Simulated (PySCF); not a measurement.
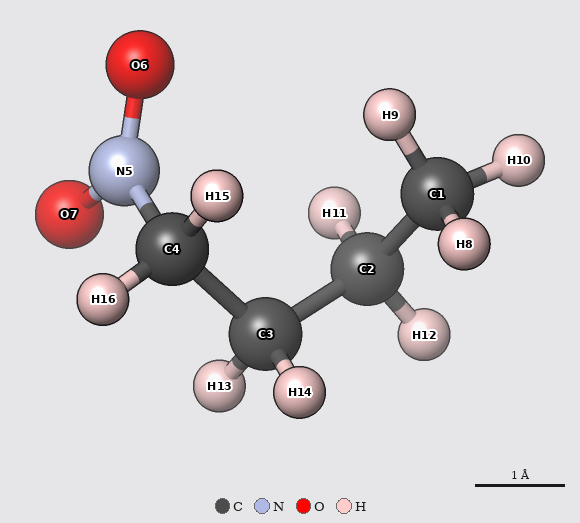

Starting structure of C$_{4}$H$_{9}$NO$_{2}$. Style: ball-and-stick. Shown face on.

The start comes from GFN2-xTB. Its atoms were then displaced at random by about 0.01 Å.

Level of theory: PySCF, PBE0-D3(BJ)/def2-TZVP geometry optimisation, gas phase.

```xyz
16

C    -1.6590    0.4999    0.5893
C    -0.8445   -0.7423    0.4323
C     0.0451   -0.7233   -0.8084
C     1.0939    0.4424   -0.8090
N     1.9345    0.3458    0.3660
O     1.9086    1.2787    1.1536
O     2.6296   -0.6385    0.4849
H    -2.1995    0.7478   -0.3420
H    -1.0657    1.3882    0.8647
H    -2.4112    0.3892    1.3898
H    -0.2417   -0.8817    1.3408
H    -1.4958   -1.6005    0.3582
H     0.5989   -1.6458   -0.8540
H    -0.5625   -0.6445   -1.6939
H     0.5541    1.3964   -0.7776
H     1.6960    0.3857   -1.6839
```

Q: Predict the outcome.

A: The atom that moves furthest after the best rigid fit is H8 (0.11 Å). Largest moves by element: H 0.11 Å, C 0.04 Å, O 0.04 Å, N 0.03 Å. Some distances before and after: C3–C4 1.568 → 1.516 Å, C4–N5 1.448 → 1.496 Å, C4–H16 1.064 → 1.090 Å, C1–C2 1.494 → 1.520 Å. Bond angles that change, for instance: C3–C4–H15 108.5° → 113.2°, N5–C4–H16 109.6° → 105.5°, N5–C4–H15 108.7° → 106.0°. Over 9 geometry steps the energy falls by 13.0 kJ/mol.

Final geometry:

```xyz
16

C    -1.6990    0.5139    0.5948
C    -0.8471   -0.7337    0.4271
C     0.0599   -0.7110   -0.7967
C     1.0611    0.4275   -0.8126
N     1.9593    0.3527    0.3816
O     1.9466    1.2855    1.1525
O     2.6312   -0.6468    0.4991
H    -2.2915    0.7122   -0.3032
H    -1.0907    1.3976    0.8000
H    -2.3925    0.4009    1.4301
H    -0.2414   -0.8919    1.3258
H    -1.4944   -1.6117    0.3474
H     0.6063   -1.6534   -0.8762
H    -0.5429   -0.6119   -1.7054
H     0.5950    1.4089   -0.7755
H     1.7208    0.3589   -1.6781
```

After the run, drawn alike:

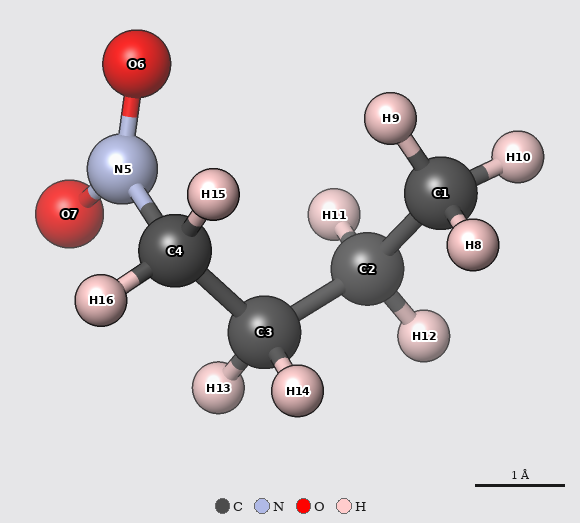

The PBE0-D3(BJ)/def2-TZVP geometry optimisation behind this (16 atoms in its input) took 5.7 min of wall time on one thread of Arm Neoverse V1, with a peak memory of 1.5 GiB. The host was shared with other jobs, which can slow a run.
